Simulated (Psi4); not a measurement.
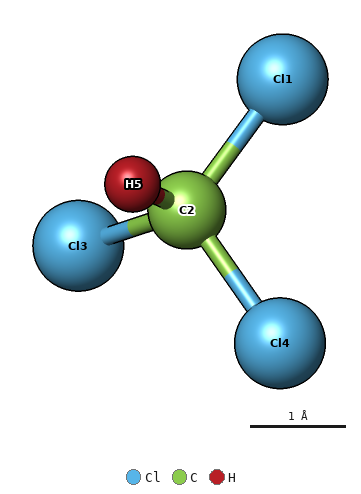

**Figure 1.** The input geometry (ball-and-stick view, seen at a tilt; atoms are numbered from 1 in the order of the input). Bond lengths as drawn: C–Cl 1.76 Å and C–H 1.08 Å.

## CHCl3: single-point calculation

System: CHCl3 (chloroform), multiplicity 3.
Method: B2PLYP/6-311+G**, UKS (Psi4 1.11).

The geometry is that of the parent species in another charge or spin state. The geometry comes from this level: PBE0-D4/def2-TZVP.

Input file (input.in):
```
memory 2.2 GB

molecule {
  0 3
  Cl
  C 1 1.759017
  Cl 2 1.759099 1 111.15337
  Cl 2 1.759093 1 111.15318 3 124.3709
  H 2 1.084562 1 107.73859 4 117.81473
  units angstrom
  symmetry c1
  no_reorient
  no_com
}

set {
  basis                6-311+G**
  reference            uks
  puream               true
  e_convergence        1e-09
  d_convergence        1e-08
  scf_type             pk
  dft_radial_points    99
  dft_spherical_points 590
  num_frozen_docc      16
  maxiter              100
}

e_tot, wfn = energy("b2plyp", return_wfn=True)
print_variables()
```

Machine: 1 thread of AMD EPYC (Zen 5), 32 GiB of memory available, shared host.

Launch command:
```bash
psi4 input.in input.out -n 1
```

What the program printed:
```
Psi4 1.11 release

   => Loading Basis Set <=

    Name: 6-311+G**
    Role: ORBITAL
    Keyword: BASIS

         ---------------------------------------------------------
                                   SCF
                              UKS Reference
                        1 Threads,   2098 MiB Core
         ---------------------------------------------------------

  ==> Geometry <==

    Molecular point group: c1
    Full point group: C1

    Geometry (in Angstrom), charge = 0, multiplicity = 3:

       Center              X                  Y                   Z               Mass
    ------------   -----------------  -----------------  -----------------  -----------------
         CL          -0.393771158747     0.207740857323    -1.616695936024    34.968852682000
         C           -0.393771158747     0.207740857323     0.142321063976    12.000000000000
         CL          -0.393771158747    -1.432826181167     0.777119523347    34.968852682000
         CL           0.960350540597     1.133917502389     0.777111917841    34.968852682000
         H           -1.307420781189     0.689746540997     0.472759591031     1.007825032230

  Running in c1 symmetry.

  Rotational constants: A =      0.11033  B =      0.11033  C =      0.05724 [cm^-1]
  Rotational constants: A =   3307.68740  B =   3307.66158  C =   1716.05403 [MHz]
  Nuclear repulsion =  264.654438416684400

  Charge       = 0
  Multiplicity = 3
  Electrons    = 58
  Nalpha       = 30
  Nbeta        = 28

  ==> Algorithm <==

  SCF Algorithm Type is PK.
  DIIS enabled.
  MOM disabled.
  Fractional occupation disabled.
  Guess Type is SAD.
  Energy threshold   = 1.00e-09
  Density threshold  = 1.00e-08
  Integral threshold = 1.00e-12

  ==> Primary Basis <==

  Basis Set: 6-311+G**
    Blend: 6-311+G**
    Number of shells: 56
    Number of basis functions: 118
    Number of Cartesian functions: 122
    Spherical Harmonics?: true
    Max angular momentum: 2

  ==> DFT Potential <==

   => LibXC <=

    Version 7.1.2

   => Composite Functional: B2PLYP <=

    B2PLYP Double Hybrid Exchange-Correlation Functional

    Deriv               =              1
    GGA                 =           TRUE
    Meta                =          FALSE

    Exchange Hybrid     =           TRUE
    MP2 Hybrid          =           TRUE

   => Exchange Functionals <=

    0.4700     XC_GGA_X_B88

   => Exact (HF) Exchange <=

    0.5300               HF

   => Correlation Functionals <=

    0.7300     XC_GGA_C_LYP

   => MP2 Correlation <=

    0.2700       MP2

   => LibXC Density Thresholds  <==

    XC_GGA_C_LYP:  1.00E-14
    XC_GGA_X_B88:  1.00E-15

   => Molecular Quadrature <=

    Radial Scheme          =       TREUTLER
    Pruning Scheme         =           NONE
    Nuclear Scheme         =       TREUTLER

    Blocking Scheme        =         OCTREE
    BS radius alpha        =              1
    Pruning alpha          =              1
    Radial Points          =             99
    Spherical Points       =            590
    Total Points           =         279538
    Total Blocks           =           2154
    Max Points             =            256
    Max Functions          =            104
    Weights Tolerance      =       1.00E-15

  ==> Integral Setup <==

  Using in-core PK algorithm.
   Calculation information:
      Number of atoms:                   5
      Number of AO shells:              56
      Number of primitives:            103
      Number of atomic orbitals:       122
      Number of basis functions:       118

      Integral cutoff                 1.00e-12
      Number of threads:                 1

  Performing in-core PK
  Using 49301462 doubles for integral storage.
  We computed 1050014 shell quartets total.
  Whereas there are 1274406 unique shell quartets.

  ==> DiskJK: Disk-Based J/K Matrices <==

    J tasked:                  Yes
    K tasked:                  Yes
    wK tasked:                  No
    Memory [MiB]:             1479
    Schwarz Cutoff:          1E-12

  Cached 12.5% of DFT collocation blocks in 0.081 [GiB].

  Minimum eigenvalue in the overlap matrix is 1.4227461255E-04.
  Reciprocal condition number of the overlap matrix is 1.7911618869E-05.
    Using symmetric orthogonalization.

  ==> Pre-Iterations <==

  SCF Guess: Superposition of Atomic Densities via on-the-fly atomic UHF (no occupation information).

   -------------------------
    Irrep   Nso     Nmo
   -------------------------
     A        118     118
   -------------------------
    Total     118     118
   -------------------------

  ==> Iterations <==

                        Total Energy        Delta E     RMS |[F,P]|

   @UKS iter SAD: -1418.67310252912716   -1.41867e+03   0.00000e+00
   @UKS iter   1: -1418.38720116226114    2.85901e-01   2.43590e-03 DIIS/ADIIS
   @UKS iter   2: -1418.39912732077937   -1.19262e-02   1.85577e-03 DIIS/ADIIS
   @UKS iter   3: -1418.42139484122163   -2.22675e-02   5.26411e-04 DIIS/ADIIS
   @UKS iter   4: -1418.42328593180059   -1.89109e-03   8.55970e-05 DIIS
   @UKS iter   5: -1418.42339264846919   -1.06717e-04   2.76279e-05 DIIS
   @UKS iter   6: -1418.42340929907300   -1.66506e-05   1.13445e-05 DIIS
   @UKS iter   7: -1418.42341427741781   -4.97834e-06   3.99857e-06 DIIS
   @UKS iter   8: -1418.42341499978443   -7.22367e-07   2.37670e-06 DIIS
   @UKS iter   9: -1418.42341512563485   -1.25850e-07   1.22763e-06 DIIS
   @UKS iter  10: -1418.42341517228624   -4.66514e-08   5.86796e-07 DIIS
   @UKS iter  11: -1418.42341519359479   -2.13086e-08   5.17837e-07 DIIS
   @UKS iter  12: -1418.42341520710738   -1.35126e-08   5.49079e-07 DIIS
   @UKS iter  13: -1418.42341514970644    5.74009e-08   3.72598e-07 DIIS
   @UKS iter  14: -1418.42341510908045    4.06260e-08   7.16580e-08 DIIS
   @UKS iter  15: -1418.42341510883239    2.48065e-10   6.97074e-08 DIIS
   @UKS iter  16: -1418.42341510886149   -2.91038e-11   1.74561e-08 DIIS
   @UKS iter  17: -1418.42341510886581   -4.32010e-12   1.06930e-08 DIIS
   @UKS iter  18: -1418.42341510886581    0.00000e+00   2.53719e-09 DIIS
  Energy and wave function converged.

  ==> Post-Iterations <==

   Electrons on quadrature grid:
      Nalpha   =   29.9999999847 ; deviation = -1.534e-08
      Nbeta    =   27.9999999812 ; deviation = -1.884e-08
      Ntotal   =   57.9999999658 ; deviation = -3.418e-08

   @Spin Contamination Metric:   1.419303240E-02
   @S^2 Expected:                2.000000000E+00
   @S^2 Observed:                2.014193032E+00
   @S   Expected:                1.000000000E+00
   @S   Observed:                1.000000000E+00

    Orbital Energies [Eh]
    ---------------------

    Alpha Occupied:

       1A   -102.981120     2A   -102.981043     3A   -102.981036
       4A    -10.757984     5A     -9.974847     6A     -9.974775
       7A     -9.974760     8A     -7.617076     9A     -7.616992
      10A     -7.616985    11A     -7.615061    12A     -7.614989
      13A     -7.614982    14A     -7.607138    15A     -7.607066
      16A     -7.607060    17A     -1.102806    18A     -0.994696
      19A     -0.994639    20A     -0.772995    21A     -0.606530
      22A     -0.567327    23A     -0.567314    24A     -0.459132
      25A     -0.459110    26A     -0.419789    27A     -0.418125
      28A     -0.418086    29A     -0.406048    30A     -0.140048

    Alpha Virtual:

      31A      0.027093    32A      0.038068    33A      0.038072
      34A      0.063254    35A      0.072362    36A      0.072367
      37A      0.102032    38A      0.102042    39A      0.107581
      40A      0.116238    41A      0.116241    42A      0.144602
      43A      0.149089    44A      0.149095    45A      0.150916
      46A      0.165988    47A      0.199199    48A      0.199201
      49A      0.234679    50A      0.415600    51A      0.429112
      52A      0.429125    53A      0.474201    54A      0.478843
      55A      0.478868    56A      0.488459    57A      0.508178
      58A      0.508196    59A      0.520348    60A      0.541838
      61A      0.541851    62A      0.687606    63A      0.774691
      64A      0.774694    65A      0.862271    66A      0.914349
      67A      0.916799    68A      0.916842    69A      0.930690
      70A      0.930710    71A      0.940548    72A      0.958298
      73A      0.958303    74A      0.964687    75A      0.972711
      76A      1.058919    77A      1.058920    78A      1.203852
      79A      1.203867    80A      1.238301    81A      1.328978
      82A      1.485918    83A      1.485957    84A      1.726819
      85A      1.908680    86A      1.908713    87A      2.001086
      88A      2.001129    89A      2.354407    90A      2.366346
      91A      2.366372    92A      2.370035    93A      2.438173
      94A      2.438177    95A      2.512048    96A      2.512058
      97A      2.543470    98A      2.620080    99A      2.808180
     100A      3.226617   101A      3.226656   102A      3.519566
     103A      9.884311   104A      9.973242   105A      9.973270
     106A     23.982029   107A     26.126423   108A     26.126430
     109A     26.152515   110A     26.154384   111A     26.196454
     112A     26.196456   113A     26.537583   114A     26.537620
     115A     26.965225   116A    217.019939   117A    217.111923
     118A    217.111953

    Beta Occupied:

       1A   -102.975964     2A   -102.975893     3A   -102.975887
       4A    -10.736781     5A     -9.969619     6A     -9.969551
       7A     -9.969541     8A     -7.608361     9A     -7.608294
      10A     -7.608288    11A     -7.604013    12A     -7.603944
      13A     -7.603938    14A     -7.602358    15A     -7.602292
      16A     -7.602286    17A     -1.065892    18A     -0.955434
      19A     -0.955406    20A     -0.743430    21A     -0.568138
      22A     -0.533977    23A     -0.533946    24A     -0.414443
      25A     -0.414404    26A     -0.393289    27A     -0.370294
      28A     -0.370290

    Beta Virtual:

      29A     -0.233188    30A      0.022489    31A      0.037413
      32A      0.050560    33A      0.050564    34A      0.072394
      35A      0.083286    36A      0.083300    37A      0.102132
      38A      0.102134    39A      0.115162    40A      0.123702
      41A      0.123703    42A      0.145957    43A      0.156164
      44A      0.156166    45A      0.161066    46A      0.171617
      47A      0.202750    48A      0.202752    49A      0.237337
      50A      0.421956    51A      0.437129    52A      0.437139
      53A      0.476924    54A      0.495823    55A      0.495836
      56A      0.511982    57A      0.513037    58A      0.513052
      59A      0.537520    60A      0.560835    61A      0.560843
      62A      0.699122    63A      0.791945    64A      0.791959
      65A      0.872215    66A      0.948656    67A      0.952825
      68A      0.952837    69A      0.957608    70A      0.957636
      71A      0.968215    72A      0.979709    73A      0.979718
      74A      0.999943    75A      1.010664    76A      1.076171
      77A      1.076175    78A      1.218219    79A      1.218226
      80A      1.248769    81A      1.349776    82A      1.504120
      83A      1.504148    84A      1.743560    85A      1.918654
      86A      1.918686    87A      2.015794    88A      2.015840
      89A      2.375930    90A      2.380046    91A      2.384279
      92A      2.384295    93A      2.451060    94A      2.451067
      95A      2.524428    96A      2.524435    97A      2.552037
      98A      2.631752    99A      2.814240   100A      3.234520
     101A      3.234559   102A      3.538500   103A      9.893017
     104A      9.981935   105A      9.981956   106A     24.004243
     107A     26.133992   108A     26.133994   109A     26.155636
     110A     26.165823   111A     26.203010   112A     26.203012
     113A     26.543443   114A     26.543480   115A     26.971032
     116A    217.023698   117A    217.115680   118A    217.115707

    Final Occupation by Irrep:
              A
    DOCC [    28 ]
    SOCC [     2 ]
    NA   [    30 ]
    NB   [    28 ]

  @UKS Final Energy: -1418.42341510886581

   => Energetics <=

    Nuclear Repulsion Energy =            264.6544384166843997
    One-Electron Energy =               -2483.5734256157957134
    Two-Electron Energy =                 843.6406241444544776
    DFT Exchange-Correlation Energy =     -43.1450520542090743
    Empirical Dispersion Energy =           0.0000000000000000
    VV10 Nonlocal Energy =                  0.0000000000000000
    Total Energy =                      -1418.4234151088658109

  UHF NO Occupations:
  HONO-2 :   28  A 1.9979954
  HONO-1 :   29  A 1.0000000
  HONO-0 :   30  A 1.0000000
  LUNO+0 :   31  A 0.0020046
  LUNO+1 :   32  A 0.0020008
  LUNO+2 :   33  A 0.0012639
  LUNO+3 :   34  A 0.0005999

Computation Completed

Properties will be evaluated at   0.000000,   0.000000,   0.000000 [a0]

Properties computed using the SCF density matrix

 Multipole Moments:

 ------------------------------------------------------------------------------------
     Multipole            Electronic (a.u.)      Nuclear  (a.u.)        Total (a.u.)
 ------------------------------------------------------------------------------------

 L = 1.  Multiply by 2.5417464519 to convert [e a0] to [Debye]
 Dipole X            :          1.0091636           -1.3838614           -0.3746978
 Dipole Y            :         -0.5323482            0.7300744            0.1977262
 Dipole Z            :         -0.3654262            0.5003798            0.1349536
 Magnitude           :                                                    0.4446421

 ------------------------------------------------------------------------------------

	total time  =         23 seconds =       0.38 minutes

   => Loading Basis Set <=

    Name: (6-311+G** AUX)
    Role: RIFIT
    Keyword: DF_BASIS_MP2

	 --------------------------------------------------------
	                          DF-MP2
	      2nd-Order Density-Fitted Moller-Plesset Theory
	              UMP2 Wavefunction,   1 Threads

	 --------------------------------------------------------

	 --------------------------------------------------------
	                 NBF =   118, NAUX =   577
	 --------------------------------------------------------
	   CLASS    FOCC     OCC    AOCC    AVIR     VIR    FVIR
	   ALPHA      16      30      14      88      88       0
	    BETA      16      28      12      90      90       0
	 --------------------------------------------------------

	-----------------------------------------------------------
	 ==================> DF-MP2 Energies <====================
	-----------------------------------------------------------
	 Reference Energy          =   -1418.4234151088658109 [Eh]
	 Singles Energy            =      -0.0000000000000000 [Eh]
	 Same-Spin Energy          =      -0.2121510606710448 [Eh]
	 Opposite-Spin Energy      =      -0.5460220631626724 [Eh]
	 Correlation Energy        =      -0.7581731238337173 [Eh]
	 Total Energy              =   -1419.1815882326995961 [Eh]
	-----------------------------------------------------------
	 ================> DF-SCS-MP2 Energies <==================
	-----------------------------------------------------------
	 SCS Same-Spin Scale       =       0.3333333333333333 [-]
	 SCS Opposite-Spin Scale   =       1.2000000000000000 [-]
	 SCS Same-Spin Energy      =      -0.0707170202236816 [Eh]
	 SCS Opposite-Spin Energy  =      -0.6552264757952069 [Eh]
	 SCS Correlation Energy    =      -0.7259434960188885 [Eh]
	 SCS Total Energy          =   -1419.1493586048848101 [Eh]
	-----------------------------------------------------------

    B2PLYP Energy Summary
    ---------------------
    DFT Reference Energy                  = -1418.4234151088658109
    Scaled MP2 Correlation                =    -0.2047067434351037
    @Final double-hybrid DFT total energy = -1418.6281218523008647

	total time  =          1 seconds =       0.02 minutes

  Variable Map:
  ----------------------------------------------------------------------------
  "B2PLYP DOUBLE-HYBRID CORRECTION ENERGY" =>      -0.204706743435
  "B2PLYP TOTAL ENERGY"                    =>   -1418.628121852301
  "CURRENT ENERGY"                         =>   -1418.628121852301
  "CURRENT REFERENCE ENERGY"               =>   -1418.423415108866
  "DD SOLVATION ENERGY"                    =>       0.000000000000
  "DFT FUNCTIONAL TOTAL ENERGY"            =>   -1418.423415108866
  "DFT TOTAL ENERGY"                       =>   -1418.628121852301
  "DFT VV10 ENERGY"                        =>       0.000000000000
  "DFT XC ENERGY"                          =>     -43.145052054209
  "DOUBLE-HYBRID CORRECTION ENERGY"        =>      -0.204706743435
  "GRID ELECTRONS ALPHA"                   =>      29.999999984660
  "GRID ELECTRONS BETA"                    =>      27.999999981160
  "GRID ELECTRONS TOTAL"                   =>      57.999999965819
  "NUCLEAR REPULSION ENERGY"               =>     264.654438416684
  "ONE-ELECTRON ENERGY"                    =>   -2483.573425615796
  "PCM POLARIZATION ENERGY"                =>       0.000000000000
  "PE ENERGY"                              =>       0.000000000000
  "SCF ITERATION ENERGY"                   =>   -1418.423415108866
  "SCF ITERATIONS"                         =>      18.000000000000
  "SCF TOTAL ENERGY"                       =>   -1418.423415108866
  "TWO-ELECTRON ENERGY"                    =>     843.640624144454
  "XC GRID RADIAL POINTS"                  =>      99.000000000000
  "XC GRID SPHERICAL POINTS"               =>     590.000000000000
  "XC GRID TOTAL POINTS"                   =>  279538.000000000000

  Array Variable Map:
  ----------------------------------------------------------------------------
  "CURRENT DIPOLE"                         =>      -0.374697803869 ... 0.134953550518 1 by 3
  "SCF DIPOLE"                             =>      -0.374697803869 ... 0.134953550518 1 by 3
  "SCF TOTAL ENERGIES"                     =>   -1418.673102529127 ... -1418.423415108866 1 by 19

    Psi4 run time: 0:00:23.63
```

Summary:

| quantity | value |
| --- | --- |
| outcome | converged |
| total energy | −1418.628122 hartree |
| SCF energy | −1418.423415 hartree |
| basis functions | 118 |
| ⟨S²⟩ | 2.014 |
| wall time | 25 s |
| peak memory | 0.67 GiB |
